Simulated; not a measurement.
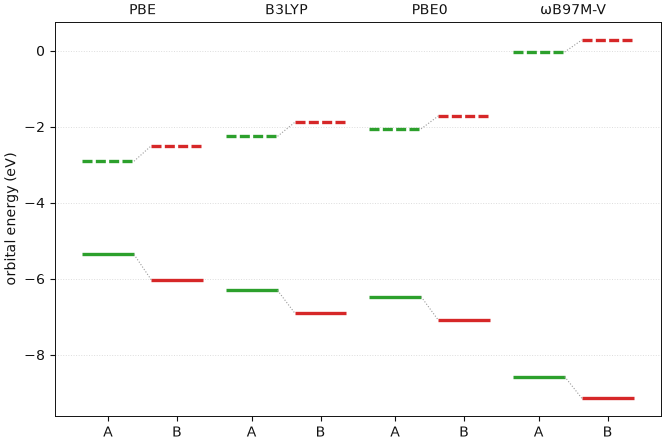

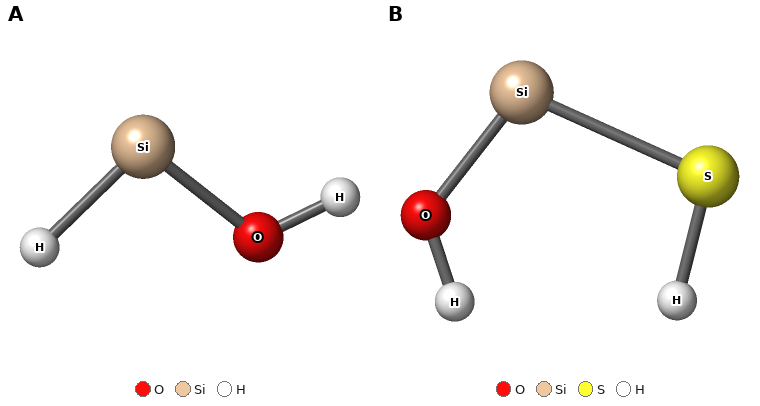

One change: A, SiH₂O (SMILES O[SiH]), becomes B, SiH₂SO (SMILES O[Si]S). H on Si is replaced by SH. HOMO (solid) and LUMO (dashed) computed in def2-TZVPP at PBE0-D4/def2-TZVP geometries, both minima by their frequencies, gas phase. Empty levels above zero depend strongly on the basis.

**What does the change do to HOMO and LUMO?**

PBE: the HOMO falls by 0.67 eV, the LUMO rises by 0.41 eV, and the separation goes from 2.45 to 3.53 eV. B3LYP: the HOMO falls by 0.60 eV, the LUMO rises by 0.37 eV, and the separation goes from 4.05 to 5.02 eV. PBE0: the HOMO falls by 0.62 eV, the LUMO rises by 0.34 eV, and the separation goes from 4.42 to 5.37 eV. ωB97M-V: the HOMO falls by 0.57 eV, the LUMO rises by 0.32 eV, and the separation goes from 8.54 to 9.43 eV.

**Do the functionals agree on the effect?**

They agree on the direction for both levels; the HOMO shift lies between −0.67 and −0.57 eV and the LUMO shift between 0.32 and 0.41 eV, while the separations themselves differ by up to 6.1 eV between functionals.
